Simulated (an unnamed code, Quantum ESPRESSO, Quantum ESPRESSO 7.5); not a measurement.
# Complex bands of TlCl, caesium chloride type, lattice constant set to 3.851 Å

How good a tunnel barrier is TlCl, caesium chloride type, lattice constant set to 3.851 Å?

Calculated with Quantum ESPRESSO 7.5; plane-wave DFT, LDA, GBRV ultrasoft pseudopotentials (cross-check by the unnamed code with PAW datasets).

The structure was built from a prototype and need not be the compound's stable phase.

## 1. The structure

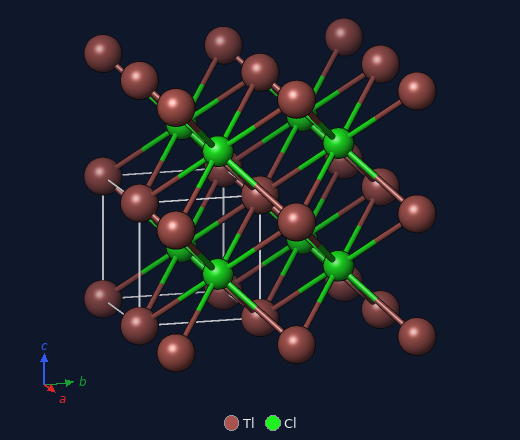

Start, viewed from the side, with the c axis up; thallium brown, chlorine green. 2×2×2 cells are drawn. Some periodic images of atoms are drawn too.

## 2. SCF with pw.x

pwcond needs a cell whose third axis lies along the current and stands perpendicular to the other two.

scf.in

```
&control
  prefix = 'scf'
  outdir = './out'
  pseudo_dir = './pseudo'
  calculation = 'scf'
  tprnfor = .true.
/
&system
  ibrav = 0
  nat = 2
  ntyp = 2
  ecutwfc = 40
  ecutrho = 200
  occupations = 'fixed'
  nbnd = 14
/
&electrons
  conv_thr = 1e-09
  mixing_beta = 0.6
  electron_maxstep = 120
/
ATOMIC_SPECIES
  Tl  204.3800  tl_lda_v1.2.uspp.F.UPF
  Cl  35.4500  cl_lda_v1.4.uspp.F.UPF
CELL_PARAMETERS angstrom
  3.85100000000000 0.00000000000000 0.00000000000000
  0.00000000000000 3.85100000000000 0.00000000000000
  0.00000000000000 0.00000000000000 3.85100000000000
ATOMIC_POSITIONS crystal
  Tl  0.000000000000 0.000000000000 0.000000000000
  Cl  0.500000000000 0.500000000000 0.500000000000
K_POINTS automatic
  6 6 6 0 0 0
```

Run with:

```console
$ OMP_NUM_THREADS=1 mpirun -n 2 pw.x -nk 2 -in scf.in > scf.out
```

Output:

```text
Program PWSCF v.7.5 starts
[citation notice left out]

     Parallel version (MPI & OpenMP), running on       2 processor cores
     Number of MPI processes:                 2
     Threads/MPI process:                     1

     MPI processes distributed on     1 nodes
[...]
Current dimensions of program PWSCF are:
     Max number of different atomic species (ntypx) = 10
     Max number of k-points (npk) =  40000
     Max angular momentum in pseudopotentials (lmaxx) =  4
     Message from routine setup:
     using ibrav=0 with symmetry is DISCOURAGED, use correct ibrav instead

     K-points division:     npool     =       2
     Subspace diagonalization in iterative solution of the eigenvalue problem:
     a serial algorithm will be used

     G-vector sticks info
     --------------------
     sticks:   dense  smooth     PW     G-vecs:    dense   smooth      PW
     Sum         845     673    213                18349    13205    2325

     Using Slab Decomposition

     bravais-lattice index     =            0
     lattice parameter (alat)  =       7.2773  a.u.
     unit-cell volume          =     385.4048 (a.u.)^3
     number of atoms/cell      =            2
     number of atomic types    =            2
     number of electrons       =        20.00
     number of Kohn-Sham states=           14
     kinetic-energy cutoff     =      40.0000  Ry
     charge density cutoff     =     200.0000  Ry
     scf convergence threshold =      1.0E-09
     mixing beta               =       0.6000
     number of iterations used =            8  plain     mixing
     Exchange-correlation=  SLA  PZ   NOGX NOGC
                           (   1   1   0   0   0   0   0)

     celldm(1)=   7.277335  celldm(2)=   0.000000  celldm(3)=   0.000000
     celldm(4)=   0.000000  celldm(5)=   0.000000  celldm(6)=   0.000000

     crystal axes: (cart. coord. in units of alat)
               a(1) = (   1.000000   0.000000   0.000000 )
               a(2) = (   0.000000   1.000000   0.000000 )
               a(3) = (   0.000000   0.000000   1.000000 )

     reciprocal axes: (cart. coord. in units 2 pi/alat)
               b(1) = (  1.000000  0.000000  0.000000 )
               b(2) = (  0.000000  1.000000  0.000000 )
               b(3) = (  0.000000  0.000000  1.000000 )

     PseudoPot. # 1 for Tl read from file:
     ./pseudo/tl_lda_v1.2.uspp.F.UPF
     Pseudo is Ultrasoft + core correction, Zval = 13.0
     Generated by new atomic code, or converted to UPF format
     Using radial grid of  899 points,  6 beta functions with:
                l(1) =   0
                l(2) =   0
                l(3) =   1
                l(4) =   1
                l(5) =   2
                l(6) =   2
     Q(r) pseudized with  6 coefficients,  rinner =    1.100   1.100   1.100
                                                       1.100   1.100

     PseudoPot. # 2 for Cl read from file:
     ./pseudo/cl_lda_v1.4.uspp.F.UPF
     Pseudo is Ultrasoft + core correction, Zval =  7.0
     Generated by new atomic code, or converted to UPF format
     Using radial grid of  909 points,  6 beta functions with:
                l(1) =   0
                l(2) =   0
                l(3) =   1
                l(4) =   1
                l(5) =   2
                l(6) =   2
     Q(r) pseudized with  8 coefficients,  rinner =    1.300   1.300   1.300
                                                       1.300   1.300

     atomic species   valence    mass     pseudopotential
     Tl               13.00   204.38000     Tl( 1.00)
     Cl                7.00    35.45000     Cl( 1.00)

     48 Sym. Ops., with inversion, found

   Cartesian axes

     site n.     atom                  positions (alat units)
         1        Tl     tau(   1) = (   0.0000000   0.0000000   0.0000000  )
         2        Cl     tau(   2) = (   0.5000000   0.5000000   0.5000000  )

     number of k points=    20
                       cart. coord. in units 2pi/alat
        k(    1) = (   0.0000000   0.0000000   0.0000000), wk =   0.0092593
        k(    2) = (   0.0000000   0.0000000   0.1666667), wk =   0.0555556
        k(    3) = (   0.0000000   0.0000000   0.3333333), wk =   0.0555556
        k(    4) = (   0.0000000   0.0000000  -0.5000000), wk =   0.0277778
        k(    5) = (   0.0000000   0.1666667   0.1666667), wk =   0.1111111
        k(    6) = (   0.0000000   0.1666667   0.3333333), wk =   0.2222222
        k(    7) = (   0.0000000   0.1666667  -0.5000000), wk =   0.1111111
        k(    8) = (   0.0000000   0.3333333   0.3333333), wk =   0.1111111
        k(    9) = (   0.0000000   0.3333333  -0.5000000), wk =   0.1111111
        k(   10) = (   0.0000000  -0.5000000  -0.5000000), wk =   0.0277778
[...]
k(   20) = (  -0.5000000  -0.5000000  -0.5000000), wk =   0.0092593

     Dense  grid:    18349 G-vectors     FFT dimensions: (  36,  36,  36)

     Smooth grid:    13205 G-vectors     FFT dimensions: (  30,  30,  30)

     Estimated max dynamical RAM per process >      44.72 MB

     Estimated total dynamical RAM >      84.96 MB

     Check: negative core charge=   -0.000007

     Initial potential from superposition of free atoms

     starting charge      19.9966, renormalised to      20.0000

     negative rho (up, down):  6.660E-02 0.000E+00
     Starting wfcs are   13 randomized atomic wfcs +    1 random wfcs

     total cpu time spent up to now is        0.8 secs

     per-process dynamical memory:    42.7 Mb

     Self-consistent Calculation

     iteration #  1     ecut=    40.00 Ry     beta= 0.60
     Davidson diagonalization with overlap
     ethr =  1.00E-02,  avg # of iterations =  5.0

     Threshold (ethr) on eigenvalues was too large:
     Diagonalizing with lowered threshold

     Davidson diagonalization with overlap
     ethr =  3.86E-04,  avg # of iterations =  3.4

     negative rho (up, down):  6.671E-02 0.000E+00

     total cpu time spent up to now is        1.2 secs

     total energy              =    -178.25169021 Ry
     estimated scf accuracy    <       0.07624745 Ry

     iteration #  2     ecut=    40.00 Ry     beta= 0.60
[...]
negative rho (up, down):  6.612E-02 0.000E+00

[...]
total energy              =    -178.27416428 Ry
     estimated scf accuracy    <       0.02386931 Ry

     iteration #  3     ecut=    40.00 Ry     beta= 0.60
[...]
negative rho (up, down):  6.570E-02 0.000E+00

[...]
total energy              =    -178.27900395 Ry
     estimated scf accuracy    <       0.00050544 Ry

     iteration #  4     ecut=    40.00 Ry     beta= 0.60
[...]
negative rho (up, down):  6.567E-02 0.000E+00

[...]
total energy              =    -178.27912292 Ry
     estimated scf accuracy    <       0.00001171 Ry

     iteration #  5     ecut=    40.00 Ry     beta= 0.60
[...]
negative rho (up, down):  6.567E-02 0.000E+00

[...]
total energy              =    -178.27913010 Ry
     estimated scf accuracy    <       0.00000125 Ry

     iteration #  6     ecut=    40.00 Ry     beta= 0.60
[...]
negative rho (up, down):  6.566E-02 0.000E+00

[...]
total energy              =    -178.27913054 Ry
     estimated scf accuracy    <       0.00000065 Ry

     iteration #  7     ecut=    40.00 Ry     beta= 0.60
[...]
negative rho (up, down):  6.566E-02 0.000E+00

[...]
total energy              =    -178.27913069 Ry
     estimated scf accuracy    <          2.7E-09 Ry

     iteration #  8     ecut=    40.00 Ry     beta= 0.60
[...]
negative rho (up, down):  6.566E-02 0.000E+00

[...]
total energy              =    -178.27913069 Ry
     estimated scf accuracy    <          4.3E-09 Ry

     iteration #  9     ecut=    40.00 Ry     beta= 0.60
[...]
negative rho (up, down):  6.566E-02 0.000E+00

[...]
End of self-consistent calculation

          k = 0.0000 0.0000 0.0000 (  1647 PWs)   bands (ev):

    -8.7412  -4.9738  -4.9738  -4.7331  -4.7331  -4.7331   0.1826   3.4111
     3.4111   3.4111  12.4586  12.4586  12.4586  12.5027

          k = 0.0000 0.0000 0.1667 (  1659 PWs)   bands (ev):

    -8.6805  -4.9704  -4.9305  -4.7537  -4.7537  -4.7318  -0.0324   3.5152
     3.5152   3.6054  10.3103  12.1512  12.1512  12.6687

          k = 0.0000 0.0000 0.3333 (  1662 PWs)   bands (ev):

    -8.5531  -4.9634  -4.8472  -4.7940  -4.7940  -4.7279  -0.4397   3.7360
     3.7360   4.2170   8.0165  11.5360  11.5360  13.1088

          k = 0.0000 0.0000-0.5000 (  1654 PWs)   bands (ev):

    -8.4858  -4.9598  -4.8136  -4.8136  -4.8086  -4.7261  -0.6323   3.8539
     3.8539   4.8552   6.7516  11.2312  11.2312  13.4430

          k = 0.0000 0.1667 0.1667 (  1647 PWs)   bands (ev):

    -8.6275  -4.9475  -4.9037  -4.7671  -4.7540  -4.7477  -0.0837   3.0110
     3.5988   4.1564   9.8980  10.8274  12.0361  13.4281

          k = 0.0000 0.1667 0.3333 (  1645 PWs)   bands (ev):

    -8.5169  -4.9339  -4.8225  -4.7909  -4.7894  -4.7451  -0.2607   2.9624
     3.7733   4.4463   8.2359  10.6438  11.7336  13.7663

[...]
highest occupied, lowest unoccupied level (ev):     4.8552    6.7516

!    total energy              =    -178.27913070 Ry
     estimated scf accuracy    <          2.0E-10 Ry

     The total energy is the sum of the following terms:
     one-electron contribution =     -30.32312833 Ry
     hartree contribution      =      28.27262704 Ry
     xc contribution           =     -71.17874986 Ry
     ewald contribution        =    -105.04987956 Ry

     convergence has been achieved in   9 iterations

     negative rho (up, down):  6.566E-02 0.000E+00

     Forces acting on atoms (cartesian axes, Ry/au):

     atom    1 type  1   force =     0.00000000    0.00000000    0.00000000
     atom    2 type  2   force =     0.00000000    0.00000000    0.00000000

     Total force =     0.000000     Total SCF correction =     0.000000

[...]
=------------------------------------------------------------------------------=
   JOB DONE.
=------------------------------------------------------------------------------=
```

Run time: 3.5 s. Hardware: 2 MPI ranks of AMD EPYC 9R45, shared host; peak memory 0.18 GiB.

This step gave:

```
free energy                          : -2425.6111 eV
valence top, on the run's zero       : 4.855 eV
conduction bottom, on the run's zero : 6.752 eV
gap by band count                    : 1.896 eV
```

The run needed 9 iterations to bring the estimated error under 1e-09 Ry.

(Continued in part 2 of 4.)

[Logs are printed without paths, hosts, clocks, repeated set-up lines and the standing remarks that a program may print on its own settings, such as how far it seeks lower states.]

[Hosts, paths, dates, database ids (printed as entryN), source tags and the programs' standing remarks are cut or masked in the printed files.]

[Maps of the electrostatic potential energy from the unnamed code leave out the sawtooth potential of an applied field or a dipole correction, so their vacuum need not be flat; planar profiles and work functions include it.]
